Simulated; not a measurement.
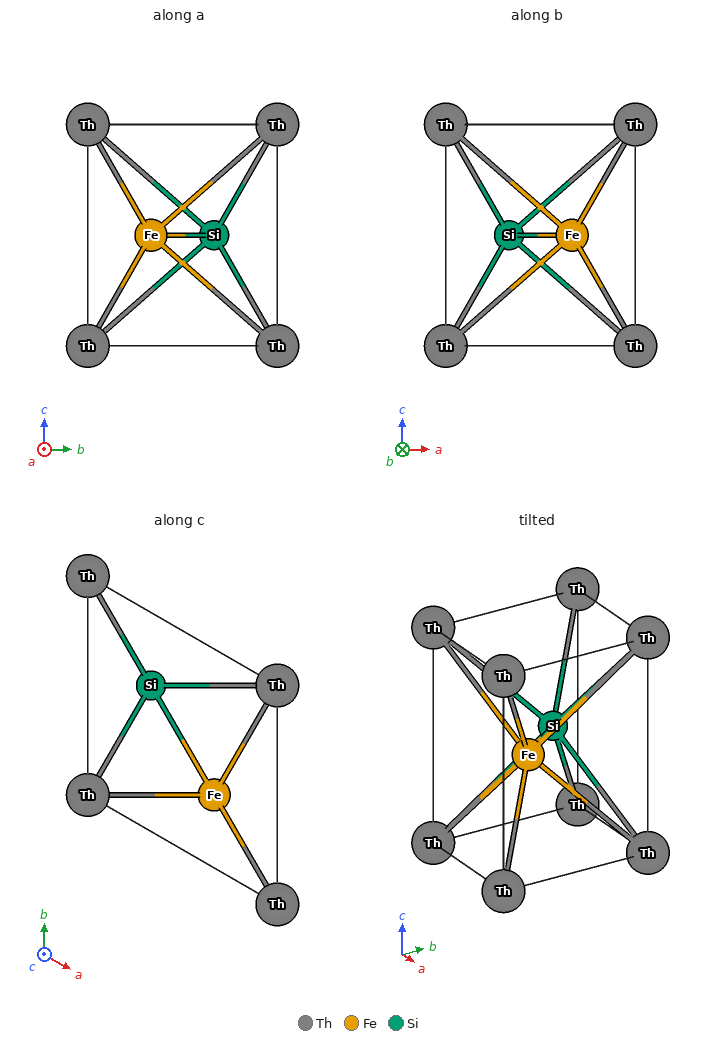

This ball-and-stick model is shown along the a axis, along the b axis, along the c axis and slightly off an axis. Atoms at the boundary of the conventional unit cell (the box) are drawn once for each face, edge or corner they touch.

Lattice parameters: a = 4.127 Å, b = 4.127 Å, c = 4.174 Å, α = 90.00°, β = 90.00°, γ = 120.00°.

From the views, write a table of Wyckoff sites.

Answer. Space group P-6m2 (No. 187).
```tsv
atom	site	x	y	z
Th	1a	0.0000	0.0000	0.0000
Fe	1f	0.6667	0.3333	0.5000
Si	1d	0.3333	0.6667	0.5000
```

The initial geometry was a structure type filled with these elements by a generator (whether the compound takes this form wasn't checked). It was relaxed at fixed volume with DFT PBEsol, scalar-relativistic, plane waves, PAW.

At this level of theory the cell isn't at rest (stretched, at -8 GPa), so its distances can differ from those at equilibrium, the more so the softer the solid.

Run time: the PBEsol fixed-volume relaxation behind this (3 atoms in its input) needed 6.7 s of wall time on 4 threads (processor not recorded). The program was a development build.
